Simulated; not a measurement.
```xyz
11

Ga   -1.4790    0.3041   -0.3352
O     0.0575   -0.6203   -1.2412
C     0.8156   -0.8223   -0.0134
C     0.6390    0.5893    0.5445
H     0.2609    0.5761   -0.8274
H    -2.0990   -0.5957    0.7789
H    -2.1549    1.3576   -1.2632
H     0.3725   -1.6097    0.6038
H     1.8424   -1.0930   -0.2682
H     0.2257    0.6854    1.5517
H     1.5192    1.2288    0.4694
```

A transition-state structure; geometry: PBE0-D4/def2-TZVP.

These are results of RKS PBE0-D4/def2-TZVPP, not measurements.

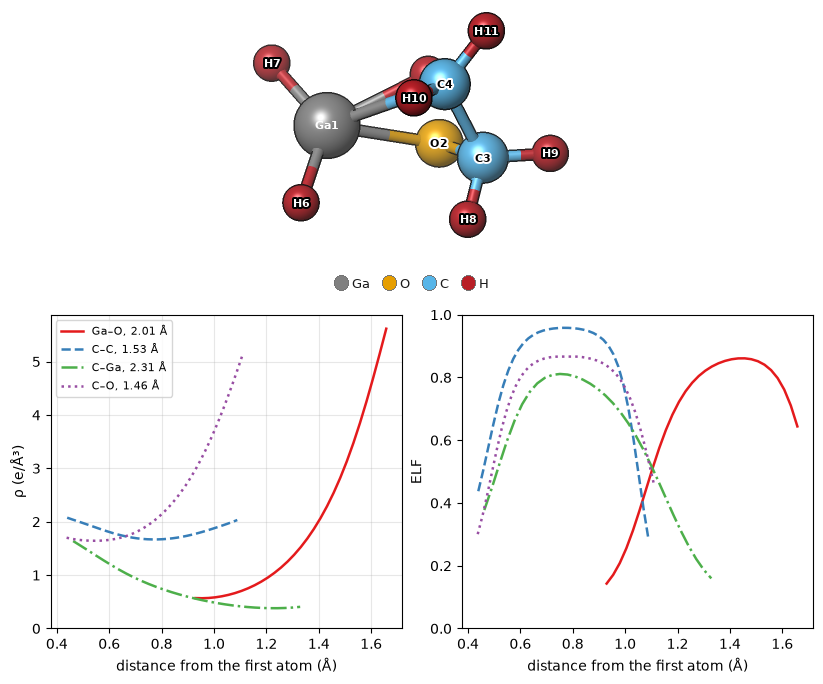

C$_{2}$H$_{7}$GaO. Electron density and electron localisation function along straight lines between neighbouring atoms. The curves leave out the atomic cores. The structure is drawn too.

> Compare the contacts.

Ga–O (2.01 Å): ρ at the midpoint is about 0.58 e/Å³; the ELF peaks at about 0.85 in the valence shell of O, 0.6 Å from its nucleus, and is about 0.25 at the midpoint.
C–C (1.53 Å): ρ is about 1.7 e/Å³ halfway; the ELF peaks at about 0.95 between the atoms (a shared electron pair).
C–Ga (2.31 Å): the density is about 0.39 e/Å³ at the midpoint; the ELF peaks at about 0.80 in the valence shell of C, 0.8 Å from its nucleus, and is about 0.40 at the midpoint.
C–O (1.46 Å): ρ at the midpoint is about 1.9 e/Å³, with its minimum of 1.6 e/Å³ about 0.5 Å from C; the ELF peaks at about 0.85 between the atoms: a polar covalent bond.

Cost: the PBE0-D4/def2-TZVPP run behind this (11 atoms in its input) took 3.5 s on 4 threads of Arm Neoverse V1. The command was `dft run in.yaml --threads 4 --pin off --events-out ev --progress --plain --max-ram 9574MiB`. The host was shared, and the program was a development build.
